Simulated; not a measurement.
```csv
atom,x (Å),y (Å),z (Å)
Fe,0.0942,0.1055,-1.6233
C,-0.5805,1.3080,0.0273
B,1.4041,-0.6115,-0.1208
B,-0.0006,-0.0606,2.3535
B,1.5119,0.2436,1.4421
B,0.2649,1.5014,1.5073
B,-1.0565,-1.0803,1.3319
C,1.0043,1.0516,0.0387
B,-1.3186,0.6963,1.4331
B,-0.2055,-1.5074,-0.1719
B,-1.4744,-0.1351,-0.1515
B,0.7141,-1.3535,1.3671
H,-0.9478,2.2720,-0.3514
H,2.4831,-0.9673,-0.5306
H,-0.0247,-0.1089,3.5573
H,2.6180,0.4651,1.8607
H,0.4235,2.6237,1.9048
H,-1.8674,-1.8397,1.7973
H,1.6432,1.8521,-0.3678
H,-2.3286,1.2242,1.8200
H,-0.4266,-2.5689,-0.7045
H,-2.6031,-0.1161,-0.5737
H,1.2264,-2.3495,1.8125
C,1.2396,-0.9336,-2.5928
O,1.9206,-1.5924,-3.2351
C,-0.1061,1.5252,-2.8118
O,-0.2133,2.3867,-3.5574
C,-1.2937,-0.7377,-2.4322
O,-2.1005,-1.2928,-3.0291
```

Geometry: PBE-D4/def2-SVP.

Method: UKS PBE0-D4/def2-TZVP.

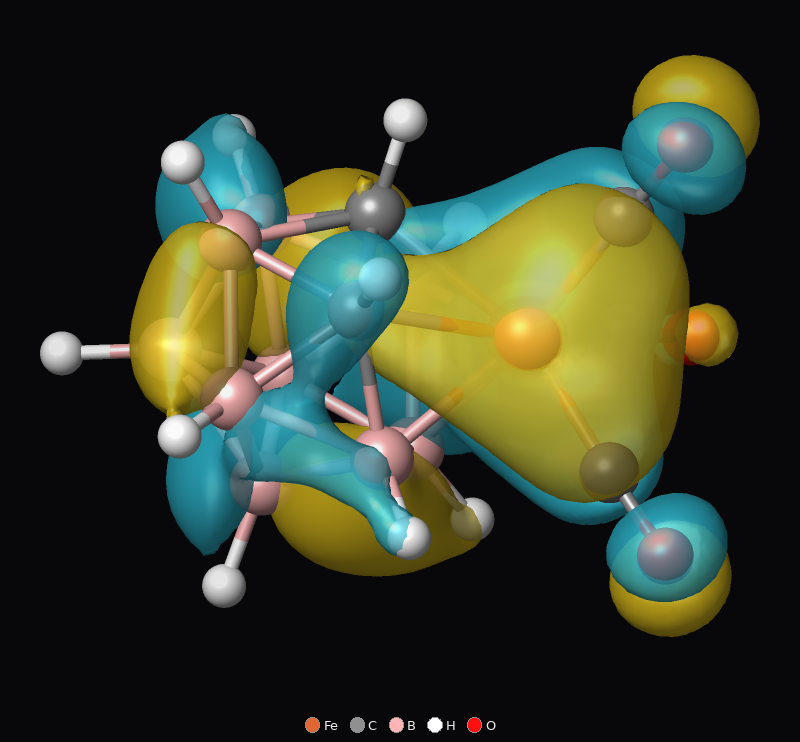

C$_{5}$H$_{11}$B$_{9}$FeO$_{3}$ (charge +1, doublet). The LUMO (β) at ±0.06 Å⁻³ᐟ² (yellow and cyan are the two phases), seen across its widest extent.

Describe this orbital and give its energy.

Answer. It lies mainly on Fe1 (about 40 %), C26 (about 10 %) and C24 (about 5 %). Its energy is −9.47 eV.

Cost: the PBE0-D4/def2-TZVP single point behind this (29 atoms in its input) took 6 s of wall time on one NVIDIA H100 GPU, with 2 threads of AMD EPYC 7R13. Command: `dft run in.yaml --threads 2 --pin off --events-out ev --progress --plain --max-ram 22528MiB --backend cuda --devices 0, --max-vram 18GiB`. The host and GPU were shared, so the time is rough. The program was a development build.
